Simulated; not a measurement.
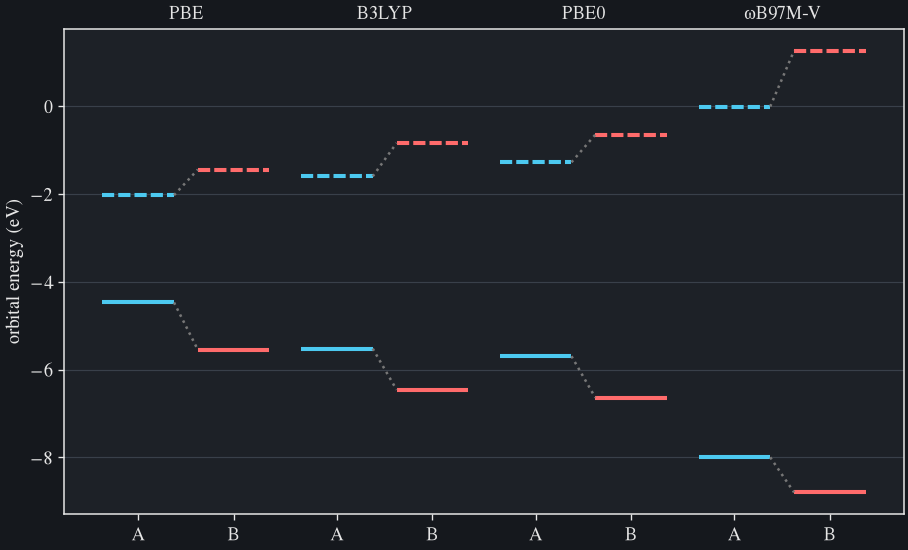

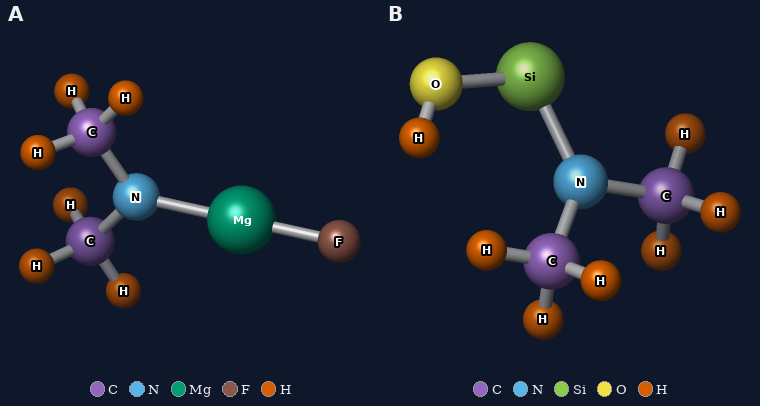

One change: A, C₂H₆FMgN (SMILES C[N](C)[Mg][F]), becomes B, C₂H₇NOSi (SMILES CN(C)[Si]O). MgF (bound through Mg) on N is replaced by SiHO (bound through Si). HOMO (solid) and LUMO (dashed) computed in def2-TZVPP at PBE0-D4/def2-TZVP geometries, both minima by their frequencies, gas phase. Empty levels above zero depend strongly on the basis.

What does the change do to HOMO and LUMO?

Answer. PBE: the HOMO falls by 1.08 eV, the LUMO rises by 0.58 eV, and the separation goes from 2.44 to 4.11 eV. B3LYP: the HOMO falls by 0.94 eV, the LUMO rises by 0.76 eV, and the separation goes from 3.92 to 5.62 eV. PBE0: the HOMO falls by 0.94 eV, the LUMO rises by 0.63 eV, and the separation goes from 4.42 to 5.99 eV. ωB97M-V: the HOMO falls by 0.80 eV, the LUMO rises by 1.27 eV, and the separation goes from 7.99 to 10.06 eV.

Do the functionals agree on the effect?

Answer. They agree on the direction for both levels; the HOMO shift lies between −1.08 and −0.80 eV and the LUMO shift between 0.58 and 1.27 eV, while the separations themselves differ by up to 6.0 eV between functionals.

Caveats: one conformer of each flexible molecule.
